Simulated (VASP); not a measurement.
# Bands of 1T-TiSe₂ monolayer along high-symmetry lines

1T-TiSe₂ monolayer, a = 3.462 Å in the plane. The bands below were computed with PBE in VASP (a plane-wave cutoff of 350 eV and 12 × 12 × 1 k-points). Dots are the computed points. Zero is the Fermi level.

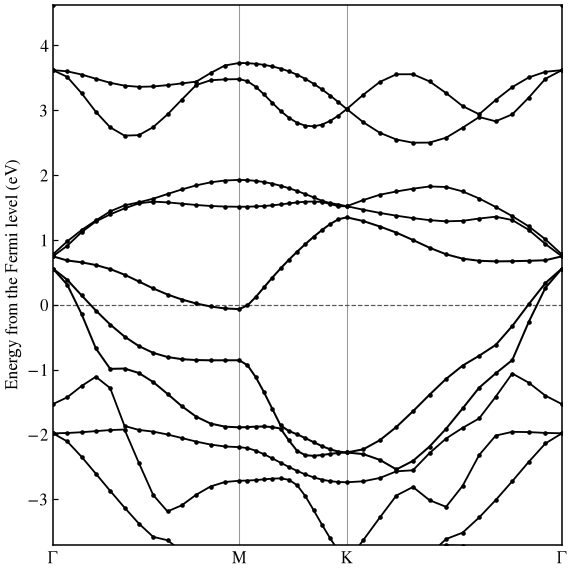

There is no gap: three bands pass through the Fermi level on the path. The lowest of them runs from −2.54 eV between K and Γ (about 23 % of the way from K) to 0.56 eV at Γ. Another, higher up, runs from −2.28 eV at K to 0.56 eV at Γ. The run leaves out spin–orbit coupling, which splits some of these bands by up to a few tenths of an eV.

Cost of the run (VASP, SCF and bands, PBE+D3(BJ), TiSe2, 3 atoms, k-mesh 12×12×1, cutoff 350 eV): 14 s of wall time on 4 MPI ranks of Intel Xeon Platinum 8488C (Sapphire Rapids), shared host.
